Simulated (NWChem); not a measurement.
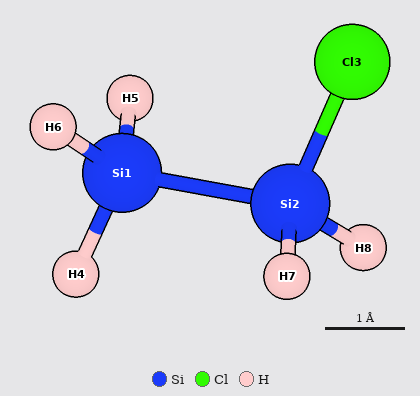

*The structure (ball-and-stick view, seen at a tilt; atoms are numbered from 1 in the order of the input).*

Si2H5Cl: energy and gradient calculation (part 1 of 4)

System: Si2H5Cl, SMILES [SiH3][SiH2]Cl.
Method: B3LYP/6-31G*, RKS (NWChem 7.3.0).

The geometry comes from this level: PBE0-D4/def2-TZVP.

### Input file
```
start clh5si2
title "ClH5Si2"
memory stack 880 mb heap 220 mb global 1100 mb
geometry units angstroms noautosym nocenter noautoz
  Si    -0.706500     0.881800    -0.390300
  Si     0.573400    -0.938800     0.325900
  Cl     2.431600    -0.252900     0.908000
  H     -2.053000     0.410100    -0.813000
  H     -0.034300     1.540700    -1.540000
  H     -0.854500     1.855700     0.722100
  H     -0.041800    -1.622800     1.491400
  H      0.777200    -1.930900    -0.759900
end
basis spherical bse
  * library 6-31G*
end
dft
  xc b3lyp
  grid xfine
  convergence energy 1e-08
  iterations 100
  mulliken
end
task dft gradient
```

Run on 1 thread of AMD EPYC (Zen 3), 32 GiB of memory available, shared host.

Run as:
```bash
nwchem clh5si2.nw > clh5si2.out
```

### Output
```
Northwest Computational Chemistry Package (NWChem) 7.3.0
             --------------------------------------------------------

           Job information
           ---------------

    nwchem branch   = 7.3.0
    use scalapack   = T
    input           = clh5si2.nw
    prefix          = clh5si2.
    data base       = ./clh5si2.db
    status          = startup
    nproc           =        1

           Memory information
           ------------------

    heap     =     28835836 doubles =      220.0 Mbytes
    stack    =    115343361 doubles =      880.0 Mbytes
    global   =    144179200 doubles =     1100.0 Mbytes (distinct from heap & stack)
    total    =    288358397 doubles =     2200.0 Mbytes
    verify   = yes
    hardfail = no

           Directory information
           ---------------------

  0 permanent = .
  0 scratch   = .

                                NWChem Input Module
                                -------------------

                                      ClH5Si2
                                      -------

 Scaling coordinates for geometry "geometry" by  1.889725989
 (inverse scale =  0.529177249)

                             Geometry "geometry" -> ""
                             -------------------------

 Output coordinates in angstroms (scale by  1.889725989 to convert to a.u.)

  No.       Tag          Charge          X              Y              Z
 ---- ---------------- ---------- -------------- -------------- --------------
    1 Si                  14.0000    -0.70650000     0.88180000    -0.39030000
    2 Si                  14.0000     0.57340000    -0.93880000     0.32590000
    3 Cl                  17.0000     2.43160000    -0.25290000     0.90800000
    4 H                    1.0000    -2.05300000     0.41010000    -0.81300000
    5 H                    1.0000    -0.03430000     1.54070000    -1.54000000
    6 H                    1.0000    -0.85450000     1.85570000     0.72210000
    7 H                    1.0000    -0.04180000    -1.62280000     1.49140000
    8 H                    1.0000     0.77720000    -1.93090000    -0.75990000

      Atomic Mass
      -----------

      Si                27.976930
      Cl                34.968850
      H                  1.007825

 Effective nuclear repulsion energy (a.u.)     191.5082756604

            Nuclear Dipole moment (a.u.)
            ----------------------------
        X                 Y               Z
 ---------------- ---------------- ----------------
    70.4251743068    -9.1547775517    25.7664138543

            XYZ format geometry
            -------------------
     8
 geometry
 Si                   -0.70650000     0.88180000    -0.39030000
 Si                    0.57340000    -0.93880000     0.32590000
 Cl                    2.43160000    -0.25290000     0.90800000
 H                    -2.05300000     0.41010000    -0.81300000
 H                    -0.03430000     1.54070000    -1.54000000
 H                    -0.85450000     1.85570000     0.72210000
 H                    -0.04180000    -1.62280000     1.49140000
 H                     0.77720000    -1.93090000    -0.75990000

 ==============================================================================
                                internuclear distances
 ------------------------------------------------------------------------------
       center one      |      center two      | atomic units |  angstroms
 ------------------------------------------------------------------------------
    2 Si               |   1 Si               |     4.41795  |     2.33788
    3 Cl               |   2 Si               |     3.90136  |     2.06451
    4 H                |   1 Si               |     2.81197  |     1.48803
    5 H                |   1 Si               |     2.80789  |     1.48587
    6 H                |   1 Si               |     2.80789  |     1.48587
    7 H                |   2 Si               |     2.80592  |     1.48483
    8 H                |   2 Si               |     2.80595  |     1.48484
 ------------------------------------------------------------------------------
                         number of included internuclear distances:          7
 ==============================================================================

 ==============================================================================
                                 internuclear angles
 ------------------------------------------------------------------------------
        center 1       |       center 2       |       center 3       |  degrees
 ------------------------------------------------------------------------------
    2 Si               |   1 Si               |   4 H                |   109.61
    2 Si               |   1 Si               |   5 H                |   109.55
    2 Si               |   1 Si               |   6 H                |   109.61
    4 H                |   1 Si               |   5 H                |   109.28
    4 H                |   1 Si               |   6 H                |   109.29
    5 H                |   1 Si               |   6 H                |   109.49
    1 Si               |   2 Si               |   3 Cl               |   108.69
    1 Si               |   2 Si               |   7 H                |   111.86
    1 Si               |   2 Si               |   8 H                |   111.80
    3 Cl               |   2 Si               |   7 H                |   107.74
    3 Cl               |   2 Si               |   8 H                |   107.74
    7 H                |   2 Si               |   8 H                |   108.85
 ------------------------------------------------------------------------------
                            number of included internuclear angles:         12
 ==============================================================================

 Summary of "ao basis" -> "" (spherical)
 ------------------------------------------------------------------------------
       Tag                 Description            Shells   Functions and Types
 ---------------- ------------------------------  ------  ---------------------
 *                           6-31G*                   on all atoms

                                 NWChem DFT Module
                                 -----------------

                                      ClH5Si2

                      Basis "ao basis" -> "ao basis" (spherical)
                      -----
  [basis functions not shown]

 Summary of "ao basis" -> "ao basis" (spherical)
 ------------------------------------------------------------------------------
       Tag                 Description            Shells   Functions and Types
 ---------------- ------------------------------  ------  ---------------------
 Si                          6-31G*                  8       18   4s3p1d
 Cl                          6-31G*                  8       18   4s3p1d
 H                           6-31G*                  2        2   2s

 Summary of "ao basis" -> "ao basis" (spherical)
 ------------------------------------------------------------------------------
       Tag                 Description            Shells   Functions and Types
 ---------------- ------------------------------  ------  ---------------------
 Si                          6-31G*                  8       18   4s3p1d
 Cl                          6-31G*                  8       18   4s3p1d
 H                           6-31G*                  2        2   2s

  Caching 1-el integrals
  itol2e modified to match energy
  convergence criterion.
  tol_rho modified to match energy
  convergence criterion.

            General Information
            -------------------
          SCF calculation type: DFT
          Wavefunction type:  closed shell.
          No. of atoms     :     8
          No. of electrons :    50
           Alpha electrons :    25
            Beta electrons :    25
          Charge           :     0
          Spin multiplicity:     1
          Use of symmetry is: off; symmetry adaption is: off
          Maximum number of iterations: 100
          AO basis - number of functions:    64
                     number of shells:    34
          Convergence on energy requested:  1.00D-08
          Convergence on density requested:  1.00D-05
          Convergence on gradient requested:  5.00D-04

              XC Information
              --------------
                         B3LYP Method XC Potential
                     Hartree-Fock (Exact) Exchange  0.200
                        Slater Exchange Functional  0.800 local
                    Becke 1988 Exchange Functional  0.720 non-local
              Lee-Yang-Parr Correlation Functional  0.810
                  VWN I RPA Correlation Functional  0.190 local

             Grid Information
             ----------------
          Grid used for XC integration:  xfine
          Radial quadrature: Mura-Knowles
          Angular quadrature: Lebedev.
          Tag              B.-S. Rad. Rad. Pts. Rad. Cut. Ang. Pts.
          ---              ---------- --------- --------- ---------
          Si                  1.10      125          11.0      1454
          Cl                  1.00      125          12.0      1454
          H                   0.35      100          12.0      1202
          Grid pruning is: on
          Number of quadrature shells:   875
          Spatial weights used:  Erf1

          Convergence Information
          -----------------------
          Convergence aids based upon iterative change in
          total energy or number of iterations.
          Levelshifting, if invoked, occurs when the
          HOMO/LUMO gap drops below (HL_TOL):  1.00D-02
          DIIS, if invoked, will attempt to extrapolate
          using up to (NFOCK): 10 stored Fock matrices.

                    Damping( 0%)  Levelshifting(0.5)       DIIS
                  --------------- ------------------- ---------------
          dE  on:    start            ASAP                start
          dE off:    2 iters        100 iters           100 iters

      Screening Tolerance Information
      -------------------------------
          Density screening/tol_rho:  1.00D-11
          AO Gaussian exp screening on grid/accAOfunc:  18
          CD Gaussian exp screening on grid/accCDfunc:  20
          XC Gaussian exp screening on grid/accXCfunc:  20
          Schwarz screening/accCoul:  1.00D-09

      Superposition of Atomic Density Guess
      -------------------------------------

 Sum of atomic energies:       -1039.57636025

      Non-variational initial energy
      ------------------------------

 Total energy =   -1040.376105
 1-e energy   =   -1820.227004
 2-e energy   =     588.342624
 HOMO         =      -0.310293
 LUMO         =       0.031861

   Time after variat. SCF:      0.5

     ---------------------------------------------
      Total Density - Mulliken Population Analysis
     ---------------------------------------------

    Atom       Charge   Shell Charges
 -----------   ------   -------------------------------------------------------
    1 Si  14    13.88   2.00  2.00  5.97  1.00  1.81  0.36  0.64  0.09
    2 Si  14    13.49   2.00  2.00  5.97  0.98  1.60  0.33  0.49  0.13
    3 Cl  17    17.42   2.00  2.00  5.98  1.37  3.72  0.57  1.77  0.01
    4 H    1     1.04   0.46  0.57
    5 H    1     1.04   0.47  0.57
    6 H    1     1.04   0.47  0.57
    7 H    1     1.05   0.47  0.58
    8 H    1     1.05   0.47  0.58
   Time prior to 1st pass:      0.5

 Grid_pts file          = ./clh5si2.gridpts.0
 Record size in doubles =  12289        No. of grid_pts per rec  =   3070
 Max. records in memory =    457        Max. recs in file   = *********

           Memory utilization after 1st SCF pass:
           Heap Space remaining (MW):        0.00                 335
          Stack Space remaining (MW):      115.34           115342804

   convergence    iter        energy       DeltaE   RMS-Dens  Diis-err    time
 ---------------- ----- ----------------- --------- --------- ---------  ------
 d= 0,ls=0.0,diis     1  -1042.1843832708 -1.23D+03  1.32D-02  2.66D-01     3.1
 d= 0,ls=0.0,diis     2  -1042.1997923311 -1.54D-02  7.65D-03  1.27D-01     5.2
 d= 0,ls=0.0,diis     3  -1042.2199838800 -2.02D-02  1.99D-03  1.50D-02     7.6
 d= 0,ls=0.0,diis     4  -1042.2224438205 -2.46D-03  3.03D-04  2.40D-04    10.0
 d= 0,ls=0.0,diis     5  -1042.2224799520 -3.61D-05  6.48D-05  1.20D-05    12.3
  Resetting Diis
 d= 0,ls=0.0,diis     6  -1042.2224819798 -2.03D-06  1.32D-05  3.35D-07    14.7
 d= 0,ls=0.0,diis     7  -1042.2224820485 -6.86D-08  3.81D-06  1.54D-08    17.2
 d= 0,ls=0.0,diis     8  -1042.2224820498 -1.35D-09  1.75D-06  8.56D-09    19.7

         Total DFT energy =    -1042.222482049802
      One electron energy =    -1822.557750217537
           Coulomb energy =      660.875953409118
    Exchange-Corr. energy =      -72.048960901760
 Nuclear repulsion energy =      191.508275660378

 Numeric. integr. density =       50.000000051005

     Total iterative time =     19.2s

                       DFT Final Molecular Orbital Analysis
                       ------------------------------------

 Vector    1  Occ=2.000000D+00  E=-1.015174D+02
              MO Center=  2.4D+00, -2.5D-01,  9.1D-01, r^2= 3.1D-03
   Bfn.  Coefficient  Atom+Function         Bfn.  Coefficient  Atom+Function
  ----- ------------  ---------------      ----- ------------  ---------------
    37      0.996477  3 Cl s

 Vector    2  Occ=2.000000D+00  E=-6.615203D+01
              MO Center=  5.7D-01, -9.4D-01,  3.3D-01, r^2= 4.7D-03
   Bfn.  Coefficient  Atom+Function         Bfn.  Coefficient  Atom+Function
  ----- ------------  ---------------      ----- ------------  ---------------
    19      0.997054  2 Si s

 Vector    3  Occ=2.000000D+00  E=-6.611690D+01
              MO Center= -7.1D-01,  8.8D-01, -3.9D-01, r^2= 4.7D-03
   Bfn.  Coefficient  Atom+Function         Bfn.  Coefficient  Atom+Function
  ----- ------------  ---------------      ----- ------------  ---------------
     1      0.997055  1 Si s

 Vector    4  Occ=2.000000D+00  E=-9.452105D+00
              MO Center=  2.4D+00, -2.5D-01,  9.1D-01, r^2= 6.6D-02
   Bfn.  Coefficient  Atom+Function         Bfn.  Coefficient  Atom+Function
  ----- ------------  ---------------      ----- ------------  ---------------
    38      1.027685  3 Cl s                 37     -0.285678  3 Cl s
    42      0.041609  3 Cl s                 46     -0.025365  3 Cl s

 Vector    5  Occ=2.000000D+00  E=-7.212718D+00
              MO Center=  2.4D+00, -2.5D-01,  9.1D-01, r^2= 5.8D-02
   Bfn.  Coefficient  Atom+Function         Bfn.  Coefficient  Atom+Function
  ----- ------------  ---------------      ----- ------------  ---------------
    39      0.894209  3 Cl px                40      0.319711  3 Cl py
    41      0.281543  3 Cl pz                43      0.027435  3 Cl px

 Vector    6  Occ=2.000000D+00  E=-7.206342D+00
              MO Center=  2.4D+00, -2.5D-01,  9.1D-01, r^2= 5.8D-02
   Bfn.  Coefficient  Atom+Function         Bfn.  Coefficient  Atom+Function
  ----- ------------  ---------------      ----- ------------  ---------------
    40      0.925656  3 Cl py                39     -0.253261  3 Cl px
    41     -0.246752  3 Cl pz                44      0.027153  3 Cl py

 Vector    7  Occ=2.000000D+00  E=-7.206335D+00
              MO Center=  2.4D+00, -2.5D-01,  9.1D-01, r^2= 5.8D-02
   Bfn.  Coefficient  Atom+Function         Bfn.  Coefficient  Atom+Function
  ----- ------------  ---------------      ----- ------------  ---------------
    41      0.917428  3 Cl pz                39     -0.342762  3 Cl px
    40      0.150778  3 Cl py                45      0.026852  3 Cl pz

 Vector    8  Occ=2.000000D+00  E=-5.314353D+00
              MO Center=  5.8D-01, -9.4D-01,  3.3D-01, r^2= 1.1D-01
   Bfn.  Coefficient  Atom+Function         Bfn.  Coefficient  Atom+Function
  ----- ------------  ---------------      ----- ------------  ---------------
    20      1.026894  2 Si s                 19     -0.268949  2 Si s
    24      0.033610  2 Si s
```

Cost: the NWChem run behind this (8 atoms in its input) took 27 s of wall time on one thread of AMD EPYC 7R43 (Zen 3). The machine was shared, so the time is rough.
